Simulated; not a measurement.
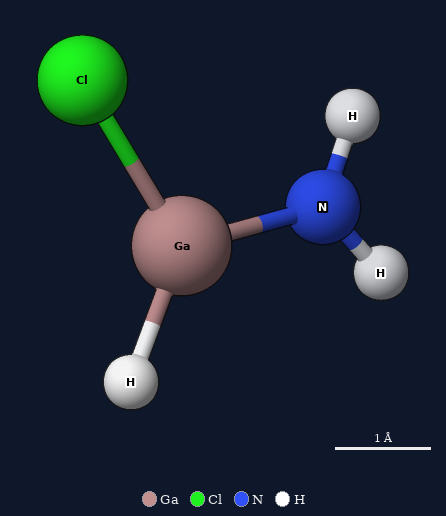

The input geometry (ball-and-stick view, seen at a tilt). Sticks mark near contacts. Bond lengths as drawn: Cl–Ga 2.17 Å, Ga–H 1.56 Å, Ga–N 1.81 Å and H–N 1.02 Å.

**GaNH3Cl: molecular dynamics (part 1 of 6)**

The run: molecular dynamics of GaNH3Cl. Method and program: RKS PBE/def2-SVP.

It belongs to a series of runs on one base structure; here: dynamics from the start.

Input
```yaml
crystal:
  periodic: [false, false, false]
  atoms:
    - { symbol: Ga, position_ang: [-0.000809, 0.046889, -0.067132] }
    - { symbol: Cl, position_ang: [0.075939, -0.600045, 2.005041] }
    - { symbol: "N", position_ang: [1.612169, 0.032528, -0.894007] }
    - { symbol: H, position_ang: [2.476348, -0.245609, -0.426478] }
    - { symbol: H, position_ang: [1.761319, 0.302064, -1.867374] }
    - { symbol: H, position_ang: [-1.352466, 0.464173, -0.72005] }
basis:
  gaussian: { orbitals: def2-SVP }
hamiltonian:
  xc: pbe
md:
  timestep: 1.0
  n_steps: 300
  ensemble: nvt_nose_hoover
  temperature: 500.0
  initial_velocities: maxwell_boltzmann
  seed: 837204
  nose_hoover: { tau: 100.0, chain_length: 5 }
```

Hardware: 1 thread of Intel Xeon (Sapphire Rapids), 64 GiB of memory available, shared host.

Command:
```bash
dft run input.yaml --threads 1 --pin off --max-ram 2048MiB --backend cpu --events-out ev --progress --plain --runs-dir out
```

Output
```
Engine: dft, x86_64-unknown-linux-gnu
Functional definition: PBE
  parameter kappa = 0.804
  parameter beta = 0.06672455060314922
  exchange = pbe_x(kappa = kappa, mu = beta*pi^2/3)
  correlation = pbe_c(beta = beta)
896 factors; their error is unknown
mean field evaluation 1: about -66405.2208 eV, gradient 7.1e1 eV
mean field evaluation 2: about -66348.9919 eV, gradient 1.4e2 eV
mean field evaluation 4: about -66414.3749 eV, gradient 1.4e1 eV
mean field evaluation 8: about -66414.7333 eV, gradient 1.6e-1 eV
mean field evaluation 16: about -66414.6875 eV, gradient 1.2e-4 eV
mean field -66414.68752938 eV, -2440.6947492126 hartree, gradient 2.9e-5 eV, S^2 0.000000; 0 other end points of the search recorded, 0 dependent functions left out
the calculation of the forces begins
reference -66414.68756452 eV, -2440.6947505042 hartree; 29, 29 occupied and 50, 50 virtual orbitals, 896 factors
md step     0: t =     0.00 fs  T =   500.0 K  F+E_penalty+E_count = -66414.68752938 eV  E_kin = 0.258520 eV  conserved = -66414.42900938 eV  (26 SCF iters)
these checks for a lower state are left out or cut short: starts, cluster_reference, orbital_swaps, neighbouring_geometries, increment
896 factors; their error is unknown
mean field -66414.68314043 eV, -2440.6945879216 hartree, gradient 1.4e-5 eV, S^2 0.000000; 0 other end points of the search recorded, 0 dependent functions left out
the calculation of the forces begins
reference -66414.68317562 eV, -2440.6945892148 hartree; 29, 29 occupied and 50, 50 virtual orbitals, 896 factors
md step     1: t =     1.00 fs  T =   491.9 K  F+E_penalty+E_count = -66414.68314043 eV  E_kin = 0.254312 eV  conserved = -66414.42882897 eV  (27 SCF iters)
[... from here on the SCF iterations and repeated set-up lines of each step are left out, up to the last step ...]
md step     2: t =     2.00 fs  T =   471.6 K  F+E_penalty+E_count = -66414.67244289 eV  E_kin = 0.243839 eV  conserved = -66414.42860472 eV  (27 SCF iters)
md step     3: t =     3.00 fs  T =   445.6 K  F+E_penalty+E_count = -66414.65888578 eV  E_kin = 0.230389 eV  conserved = -66414.42850168 eV  (27 SCF iters)
md step     4: t =     4.00 fs  T =   417.8 K  F+E_penalty+E_count = -66414.64446051 eV  E_kin = 0.216027 eV  conserved = -66414.42844637 eV  (27 SCF iters)
md step     5: t =     5.00 fs  T =   390.8 K  F+E_penalty+E_count = -66414.63040502 eV  E_kin = 0.202068 eV  conserved = -66414.42836482 eV  (28 SCF iters)
md step     6: t =     6.00 fs  T =   367.0 K  F+E_penalty+E_count = -66414.61806663 eV  E_kin = 0.189776 eV  conserved = -66414.42834055 eV  (27 SCF iters)
md step     7: t =     7.00 fs  T =   346.8 K  F+E_penalty+E_count = -66414.60768878 eV  E_kin = 0.179299 eV  conserved = -66414.42847127 eV  (27 SCF iters)
md step     8: t =     8.00 fs  T =   325.9 K  F+E_penalty+E_count = -66414.59707999 eV  E_kin = 0.168512 eV  conserved = -66414.42868902 eV  (27 SCF iters)
md step     9: t =     9.00 fs  T =   298.3 K  F+E_penalty+E_count = -66414.58281627 eV  E_kin = 0.154224 eV  conserved = -66414.42876110 eV  (27 SCF iters)
md step    10: t =    10.00 fs  T =   262.0 K  F+E_penalty+E_count = -66414.56378360 eV  E_kin = 0.135460 eV  conserved = -66414.42854743 eV  (27 SCF iters)
md step    11: t =    11.00 fs  T =   222.8 K  F+E_penalty+E_count = -66414.54315613 eV  E_kin = 0.115205 eV  conserved = -66414.42823393 eV  (27 SCF iters)
md step    12: t =    12.00 fs  T =   189.4 K  F+E_penalty+E_count = -66414.52565690 eV  E_kin = 0.097903 eV  conserved = -66414.42809987 eV  (27 SCF iters)
md step    13: t =    13.00 fs  T =   165.9 K  F+E_penalty+E_count = -66414.51349507 eV  E_kin = 0.085754 eV  conserved = -66414.42815151 eV  (27 SCF iters)
md step    14: t =    14.00 fs  T =   151.4 K  F+E_penalty+E_count = -66414.50606094 eV  E_kin = 0.078298 eV  conserved = -66414.42824266 eV  (27 SCF iters)
md step    15: t =    15.00 fs  T =   143.5 K  F+E_penalty+E_count = -66414.50195117 eV  E_kin = 0.074171 eV  conserved = -66414.42833560 eV  (27 SCF iters)
md step    16: t =    16.00 fs  T =   138.8 K  F+E_penalty+E_count = -66414.49961011 eV  E_kin = 0.071775 eV  conserved = -66414.42847266 eV  (27 SCF iters)
md step    17: t =    17.00 fs  T =   133.3 K  F+E_penalty+E_count = -66414.49680328 eV  E_kin = 0.068912 eV  conserved = -66414.42861847 eV  (27 SCF iters)
md step    18: t =    18.00 fs  T =   122.7 K  F+E_penalty+E_count = -66414.49124768 eV  E_kin = 0.063449 eV  conserved = -66414.42862018 eV  (27 SCF iters)
md step    19: t =    19.00 fs  T =   107.2 K  F+E_penalty+E_count = -66414.48291832 eV  E_kin = 0.055441 eV  conserved = -66414.42839290 eV  (27 SCF iters)
md step    20: t =    20.00 fs  T =    92.9 K  F+E_penalty+E_count = -66414.47517701 eV  E_kin = 0.048050 eV  conserved = -66414.42813232 eV  (27 SCF iters)
md step    21: t =    21.00 fs  T =    86.7 K  F+E_penalty+E_count = -66414.47186626 eV  E_kin = 0.044852 eV  conserved = -66414.42810763 eV  (27 SCF iters)
md step    22: t =    22.00 fs  T =    89.7 K  F+E_penalty+E_count = -66414.47346925 eV  E_kin = 0.046391 eV  conserved = -66414.42826679 eV  (28 SCF iters)
md step    23: t =    23.00 fs  T =    98.0 K  F+E_penalty+E_count = -66414.47773262 eV  E_kin = 0.050654 eV  conserved = -66414.42837633 eV  (28 SCF iters)
md step    24: t =    24.00 fs  T =   108.2 K  F+E_penalty+E_count = -66414.48294440 eV  E_kin = 0.055969 eV  conserved = -66414.42840155 eV  (28 SCF iters)
md step    25: t =    25.00 fs  T =   119.3 K  F+E_penalty+E_count = -66414.48856715 eV  E_kin = 0.061670 eV  conserved = -66414.42847471 eV  (27 SCF iters)
md step    26: t =    26.00 fs  T =   128.8 K  F+E_penalty+E_count = -66414.49343524 eV  E_kin = 0.066572 eV  conserved = -66414.42861539 eV  (28 SCF iters)
md step    27: t =    27.00 fs  T =   133.1 K  F+E_penalty+E_count = -66414.49552718 eV  E_kin = 0.068839 eV  conserved = -66414.42863621 eV  (28 SCF iters)
md step    28: t =    28.00 fs  T =   132.4 K  F+E_penalty+E_count = -66414.49470500 eV  E_kin = 0.068478 eV  conserved = -66414.42838380 eV  (27 SCF iters)
md step    29: t =    29.00 fs  T =   133.6 K  F+E_penalty+E_count = -66414.49477340 eV  E_kin = 0.069088 eV  conserved = -66414.42806232 eV  (27 SCF iters)
md step    30: t =    30.00 fs  T =   145.0 K  F+E_penalty+E_count = -66414.50041264 eV  E_kin = 0.074978 eV  conserved = -66414.42805257 eV  (27 SCF iters)
md step    31: t =    31.00 fs  T =   167.0 K  F+E_penalty+E_count = -66414.51180790 eV  E_kin = 0.086360 eV  conserved = -66414.42834901 eV  (28 SCF iters)
md step    32: t =    32.00 fs  T =   192.2 K  F+E_penalty+E_count = -66414.52471205 eV  E_kin = 0.099365 eV  conserved = -66414.42858653 eV  (27 SCF iters)
md step    33: t =    33.00 fs  T =   214.0 K  F+E_penalty+E_count = -66414.53559735 eV  E_kin = 0.110646 eV  conserved = -66414.42858866 eV  (27 SCF iters)
md step    34: t =    34.00 fs  T =   231.9 K  F+E_penalty+E_count = -66414.54431018 eV  E_kin = 0.119894 eV  conserved = -66414.42850345 eV  (27 SCF iters)
md step    35: t =    35.00 fs  T =   247.8 K  F+E_penalty+E_count = -66414.55202747 eV  E_kin = 0.128127 eV  conserved = -66414.42848743 eV  (27 SCF iters)
md step    36: t =    36.00 fs  T =   262.3 K  F+E_penalty+E_count = -66414.55897141 eV  E_kin = 0.135627 eV  conserved = -66414.42847780 eV  (27 SCF iters)
md step    37: t =    37.00 fs  T =   276.0 K  F+E_penalty+E_count = -66414.56528953 eV  E_kin = 0.142686 eV  conserved = -66414.42832817 eV  (27 SCF iters)
md step    38: t =    38.00 fs  T =   292.6 K  F+E_penalty+E_count = -66414.57306827 eV  E_kin = 0.151299 eV  conserved = -66414.42813361 eV  (27 SCF iters)
md step    39: t =    39.00 fs  T =   316.8 K  F+E_penalty+E_count = -66414.58491998 eV  E_kin = 0.163801 eV  conserved = -66414.42818441 eV  (27 SCF iters)
md step    40: t =    40.00 fs  T =   346.9 K  F+E_penalty+E_count = -66414.60001782 eV  E_kin = 0.179374 eV  conserved = -66414.42848859 eV  (27 SCF iters)
md step    41: t =    41.00 fs  T =   375.3 K  F+E_penalty+E_count = -66414.61404454 eV  E_kin = 0.194021 eV  conserved = -66414.42872979 eV  (27 SCF iters)
md step    42: t =    42.00 fs  T =   395.5 K  F+E_penalty+E_count = -66414.62359028 eV  E_kin = 0.204482 eV  conserved = -66414.42874747 eV  (27 SCF iters)
md step    43: t =    43.00 fs  T =   407.0 K  F+E_penalty+E_count = -66414.62849917 eV  E_kin = 0.210457 eV  conserved = -66414.42866569 eV  (27 SCF iters)
md step    44: t =    44.00 fs  T =   412.2 K  F+E_penalty+E_count = -66414.63010008 eV  E_kin = 0.213126 eV  conserved = -66414.42861288 eV  (27 SCF iters)
md step    45: t =    45.00 fs  T =   412.7 K  F+E_penalty+E_count = -66414.62923250 eV  E_kin = 0.213359 eV  conserved = -66414.42854645 eV  (27 SCF iters)
md step    46: t =    46.00 fs  T =   410.3 K  F+E_penalty+E_count = -66414.62678583 eV  E_kin = 0.212125 eV  conserved = -66414.42837661 eV  (27 SCF iters)
md step    47: t =    47.00 fs  T =   409.1 K  F+E_penalty+E_count = -66414.62498763 eV  E_kin = 0.211545 eV  conserved = -66414.42820838 eV  (27 SCF iters)
md step    48: t =    48.00 fs  T =   412.8 K  F+E_penalty+E_count = -66414.62592223 eV  E_kin = 0.213450 eV  conserved = -66414.42830270 eV  (27 SCF iters)
md step    49: t =    49.00 fs  T =   418.3 K  F+E_penalty+E_count = -66414.62801318 eV  E_kin = 0.216284 eV  conserved = -66414.42864741 eV  (27 SCF iters)
md step    50: t =    50.00 fs  T =   416.8 K  F+E_penalty+E_count = -66414.62633078 eV  E_kin = 0.215484 eV  conserved = -66414.42886986 eV  (28 SCF iters)
md step    51: t =    51.00 fs  T =   402.6 K  F+E_penalty+E_count = -66414.61779372 eV  E_kin = 0.208161 eV  conserved = -66414.42875196 eV  (27 SCF iters)
md step    52: t =    52.00 fs  T =   379.0 K  F+E_penalty+E_count = -66414.60427457 eV  E_kin = 0.195973 eV  conserved = -66414.42847787 eV  (27 SCF iters)
md step    53: t =    53.00 fs  T =   353.6 K  F+E_penalty+E_count = -66414.58997658 eV  E_kin = 0.182837 eV  conserved = -66414.42831951 eV  (27 SCF iters)
md step    54: t =    54.00 fs  T =   331.2 K  F+E_penalty+E_count = -66414.57739920 eV  E_kin = 0.171219 eV  conserved = -66414.42831247 eV  (27 SCF iters)
md step    55: t =    55.00 fs  T =   312.3 K  F+E_penalty+E_count = -66414.56673009 eV  E_kin = 0.161483 eV  conserved = -66414.42828904 eV  (27 SCF iters)
md step    56: t =    56.00 fs  T =   297.8 K  F+E_penalty+E_count = -66414.55824313 eV  E_kin = 0.153980 eV  conserved = -66414.42818308 eV  (27 SCF iters)
md step    57: t =    57.00 fs  T =   289.6 K  F+E_penalty+E_count = -66414.55316126 eV  E_kin = 0.149736 eV  conserved = -66414.42820624 eV  (27 SCF iters)
md step    58: t =    58.00 fs  T =   286.2 K  F+E_penalty+E_count = -66414.55079621 eV  E_kin = 0.147954 eV  conserved = -66414.42848312 eV  (27 SCF iters)
md step    59: t =    59.00 fs  T =   279.9 K  F+E_penalty+E_count = -66414.54695530 eV  E_kin = 0.144708 eV  conserved = -66414.42875056 eV  (27 SCF iters)
md step    60: t =    60.00 fs  T =   263.6 K  F+E_penalty+E_count = -66414.53766040 eV  E_kin = 0.136284 eV  conserved = -66414.42872269 eV  (27 SCF iters)
md step    61: t =    61.00 fs  T =   237.7 K  F+E_penalty+E_count = -66414.52324148 eV  E_kin = 0.122912 eV  conserved = -66414.42846871 eV  (27 SCF iters)
md step    62: t =    62.00 fs  T =   209.0 K  F+E_penalty+E_count = -66414.50742328 eV  E_kin = 0.108039 eV  conserved = -66414.42824595 eV  (27 SCF iters)
md step    63: t =    63.00 fs  T =   183.4 K  F+E_penalty+E_count = -66414.49352023 eV  E_kin = 0.094840 eV  conserved = -66414.42819071 eV  (27 SCF iters)
md step    64: t =    64.00 fs  T =   162.9 K  F+E_penalty+E_count = -66414.48237556 eV  E_kin = 0.084243 eV  conserved = -66414.42822922 eV  (27 SCF iters)
md step    65: t =    65.00 fs  T =   146.7 K  F+E_penalty+E_count = -66414.47343869 eV  E_kin = 0.075830 eV  conserved = -66414.42824279 eV  (28 SCF iters)
md step    66: t =    66.00 fs  T =   134.0 K  F+E_penalty+E_count = -66414.46642441 eV  E_kin = 0.069276 eV  conserved = -66414.42828171 eV  (28 SCF iters)
md step    67: t =    67.00 fs  T =   123.3 K  F+E_penalty+E_count = -66414.46059105 eV  E_kin = 0.063759 eV  conserved = -66414.42843474 eV  (27 SCF iters)
md step    68: t =    68.00 fs  T =   110.5 K  F+E_penalty+E_count = -66414.45363818 eV  E_kin = 0.057139 eV  conserved = -66414.42853922 eV  (28 SCF iters)
md step    69: t =    69.00 fs  T =    93.0 K  F+E_penalty+E_count = -66414.44404517 eV  E_kin = 0.048084 eV  conserved = -66414.42839138 eV  (28 SCF iters)
md step    70: t =    70.00 fs  T =    74.7 K  F+E_penalty+E_count = -66414.43395339 eV  E_kin = 0.038615 eV  conserved = -66414.42809951 eV  (28 SCF iters)
md step    71: t =    71.00 fs  T =    63.4 K  F+E_penalty+E_count = -66414.42769281 eV  E_kin = 0.032799 eV  conserved = -66414.42793348 eV  (28 SCF iters)
md step    72: t =    72.00 fs  T =    64.1 K  F+E_penalty+E_count = -66414.42782909 eV  E_kin = 0.033141 eV  conserved = -66414.42799279 eV  (28 SCF iters)
md step    73: t =    73.00 fs  T =    75.6 K  F+E_penalty+E_count = -66414.43360049 eV  E_kin = 0.039069 eV  conserved = -66414.42813339 eV  (28 SCF iters)
md step    74: t =    74.00 fs  T =    94.2 K  F+E_penalty+E_count = -66414.44293108 eV  E_kin = 0.048709 eV  conserved = -66414.42819462 eV  (28 SCF iters)
md step    75: t =    75.00 fs  T =   117.9 K  F+E_penalty+E_count = -66414.45476172 eV  E_kin = 0.060973 eV  conserved = -66414.42823406 eV  (28 SCF iters)
md step    76: t =    76.00 fs  T =   144.9 K  F+E_penalty+E_count = -66414.46826542 eV  E_kin = 0.074910 eV  conserved = -66414.42839990 eV  (28 SCF iters)
md step    77: t =    77.00 fs  T =   170.6 K  F+E_penalty+E_count = -66414.48096839 eV  E_kin = 0.088191 eV  conserved = -66414.42855576 eV  (28 SCF iters)
md step    78: t =    78.00 fs  T =   191.3 K  F+E_penalty+E_count = -66414.49073703 eV  E_kin = 0.098929 eV  conserved = -66414.42844242 eV  (28 SCF iters)
md step    79: t =    79.00 fs  T =   210.4 K  F+E_penalty+E_count = -66414.49934594 eV  E_kin = 0.108811 eV  conserved = -66414.42813688 eV  (27 SCF iters)
md step    80: t =    80.00 fs  T =   236.1 K  F+E_penalty+E_count = -66414.51136106 eV  E_kin = 0.122085 eV  conserved = -66414.42796882 eV  (28 SCF iters)
md step    81: t =    81.00 fs  T =   273.0 K  F+E_penalty+E_count = -66414.52931415 eV  E_kin = 0.141158 eV  conserved = -66414.42811147 eV  (27 SCF iters)
md step    82: t =    82.00 fs  T =   317.3 K  F+E_penalty+E_count = -66414.55105134 eV  E_kin = 0.164064 eV  conserved = -66414.42842396 eV  (27 SCF iters)
md step    83: t =    83.00 fs  T =   360.3 K  F+E_penalty+E_count = -66414.57175019 eV  E_kin = 0.186264 eV  conserved = -66414.42864136 eV  (27 SCF iters)
md step    84: t =    84.00 fs  T =   394.9 K  F+E_penalty+E_count = -66414.58779991 eV  E_kin = 0.204198 eV  conserved = -66414.42868791 eV  (27 SCF iters)
md step    85: t =    85.00 fs  T =   418.8 K  F+E_penalty+E_count = -66414.59804314 eV  E_kin = 0.216533 eV  conserved = -66414.42869108 eV  (27 SCF iters)
md step    86: t =    86.00 fs  T =   431.3 K  F+E_penalty+E_count = -66414.60227774 eV  E_kin = 0.223003 eV  conserved = -66414.42865618 eV  (27 SCF iters)
md step    87: t =    87.00 fs  T =   434.1 K  F+E_penalty+E_count = -66414.60126239 eV  E_kin = 0.224427 eV  conserved = -66414.42846842 eV  (27 SCF iters)
md step    88: t =    88.00 fs  T =   432.9 K  F+E_penalty+E_count = -66414.59813848 eV  E_kin = 0.223831 eV  conserved = -66414.42820689 eV  (27 SCF iters)
md step    89: t =    89.00 fs  T =   435.7 K  F+E_penalty+E_count = -66414.59716097 eV  E_kin = 0.225257 eV  conserved = -66414.42808365 eV  (27 SCF iters)
md step    90: t =    90.00 fs  T =   446.3 K  F+E_penalty+E_count = -66414.60042480 eV  E_kin = 0.230749 eV  conserved = -66414.42817956 eV  (27 SCF iters)
md step    91: t =    91.00 fs  T =   462.2 K  F+E_penalty+E_count = -66414.60645141 eV  E_kin = 0.238962 eV  conserved = -66414.42839621 eV  (27 SCF iters)
md step    92: t =    92.00 fs  T =   476.7 K  F+E_penalty+E_count = -66414.61163122 eV  E_kin = 0.246457 eV  conserved = -66414.42857091 eV  (27 SCF iters)
md step    93: t =    93.00 fs  T =   483.6 K  F+E_penalty+E_count = -66414.61274127 eV  E_kin = 0.250055 eV  conserved = -66414.42863383 eV  (27 SCF iters)
md step    94: t =    94.00 fs  T =   479.8 K  F+E_penalty+E_count = -66414.60820317 eV  E_kin = 0.248088 eV  conserved = -66414.42862713 eV  (27 SCF iters)
md step    95: t =    95.00 fs  T =   464.9 K  F+E_penalty+E_count = -66414.59784292 eV  E_kin = 0.240351 eV  conserved = -66414.42852038 eV  (27 SCF iters)
md step    96: t =    96.00 fs  T =   442.2 K  F+E_penalty+E_count = -66414.58344518 eV  E_kin = 0.228654 eV  conserved = -66414.42824136 eV  (27 SCF iters)
md step    97: t =    97.00 fs  T =   420.3 K  F+E_penalty+E_count = -66414.56950201 eV  E_kin = 0.217311 eV  conserved = -66414.42794853 eV  (27 SCF iters)
md step    98: t =    98.00 fs  T =   407.7 K  F+E_penalty+E_count = -66414.56071299 eV  E_kin = 0.210780 eV  conserved = -66414.42791236 eV  (27 SCF iters)
md step    99: t =    99.00 fs  T =   406.1 K  F+E_penalty+E_count = -66414.55794985 eV  E_kin = 0.209962 eV  conserved = -66414.42815774 eV  (27 SCF iters)
md step   100: t =   100.00 fs  T =   409.2 K  F+E_penalty+E_count = -66414.55765783 eV  E_kin = 0.211568 eV  conserved = -66414.42846039 eV  (27 SCF iters)
md step   101: t =   101.00 fs  T =   408.2 K  F+E_penalty+E_count = -66414.55504689 eV  E_kin = 0.211039 eV  conserved = -66414.42859213 eV  (27 SCF iters)
md step   102: t =   102.00 fs  T =   398.2 K  F+E_penalty+E_count = -66414.54759595 eV  E_kin = 0.205860 eV  conserved = -66414.42850802 eV  (27 SCF iters)
md step   103: t =   103.00 fs  T =   380.1 K  F+E_penalty+E_count = -66414.53596074 eV  E_kin = 0.196506 eV  conserved = -66414.42834503 eV  (27 SCF iters)
md step   104: t =   104.00 fs  T =   357.8 K  F+E_penalty+E_count = -66414.52230953 eV  E_kin = 0.185013 eV  conserved = -66414.42820034 eV  (27 SCF iters)
md step   105: t =   105.00 fs  T =   336.1 K  F+E_penalty+E_count = -66414.50901714 eV  E_kin = 0.173771 eV  conserved = -66414.42805098 eV  (27 SCF iters)
md step   106: t =   106.00 fs  T =   319.8 K  F+E_penalty+E_count = -66414.49867763 eV  E_kin = 0.165329 eV  conserved = -66414.42795705 eV  (27 SCF iters)
md step   107: t =   107.00 fs  T =   312.0 K  F+E_penalty+E_count = -66414.49299332 eV  E_kin = 0.161320 eV  conserved = -66414.42802713 eV  (27 SCF iters)
md step   108: t =   108.00 fs  T =   311.2 K  F+E_penalty+E_count = -66414.49104542 eV  E_kin = 0.160894 eV  conserved = -66414.42823448 eV  (27 SCF iters)
md step   109: t =   109.00 fs  T =   311.3 K  F+E_penalty+E_count = -66414.48958427 eV  E_kin = 0.160950 eV  conserved = -66414.42845156 eV  (27 SCF iters)
md step   110: t =   110.00 fs  T =   305.5 K  F+E_penalty+E_count = -66414.48495934 eV  E_kin = 0.157939 eV  conserved = -66414.42856275 eV  (27 SCF iters)
md step   111: t =   111.00 fs  T =   289.7 K  F+E_penalty+E_count = -66414.47506970 eV  E_kin = 0.149789 eV  conserved = -66414.42849447 eV  (27 SCF iters)
md step   112: t =   112.00 fs  T =   265.1 K  F+E_penalty+E_count = -66414.46057336 eV  E_kin = 0.137077 eV  conserved = -66414.42827409 eV  (27 SCF iters)
md step   113: t =   113.00 fs  T =   237.5 K  F+E_penalty+E_count = -66414.44457842 eV  E_kin = 0.122776 eV  conserved = -66414.42800263 eV  (27 SCF iters)
md step   114: t =   114.00 fs  T =   214.5 K  F+E_penalty+E_count = -66414.43118975 eV  E_kin = 0.110889 eV  conserved = -66414.42778791 eV  (27 SCF iters)
md step   115: t =   115.00 fs  T =   202.3 K  F+E_penalty+E_count = -66414.42371263 eV  E_kin = 0.104615 eV  conserved = -66414.42777699 eV  (27 SCF iters)
md step   116: t =   116.00 fs  T =   201.5 K  F+E_penalty+E_count = -66414.42238215 eV  E_kin = 0.104203 eV  conserved = -66414.42802080 eV  (28 SCF iters)
md step   117: t =   117.00 fs  T =   205.7 K  F+E_penalty+E_count = -66414.42363685 eV  E_kin = 0.106344 eV  conserved = -66414.42831234 eV  (28 SCF iters)
md step   118: t =   118.00 fs  T =   206.7 K  F+E_penalty+E_count = -66414.42303812 eV  E_kin = 0.106847 eV  conserved = -66414.42840886 eV  (28 SCF iters)
md step   119: t =   119.00 fs  T =   201.2 K  F+E_penalty+E_count = -66414.41887844 eV  E_kin = 0.104007 eV  conserved = -66414.42827935 eV  (27 SCF iters)
md step   120: t =   120.00 fs  T =   192.2 K  F+E_penalty+E_count = -66414.41287807 eV  E_kin = 0.099384 eV  conserved = -66414.42805467 eV  (28 SCF iters)
md step   121: t =   121.00 fs  T =   185.9 K  F+E_penalty+E_count = -66414.40831928 eV  E_kin = 0.096105 eV  conserved = -66414.42788788 eV  (28 SCF iters)
```

The PBE/def2-SVP dynamics run behind this (6 atoms in its input) took 11 min of wall time on one thread of Intel Xeon Platinum 8488C (Sapphire Rapids). The machine was shared, and the program was a development build.
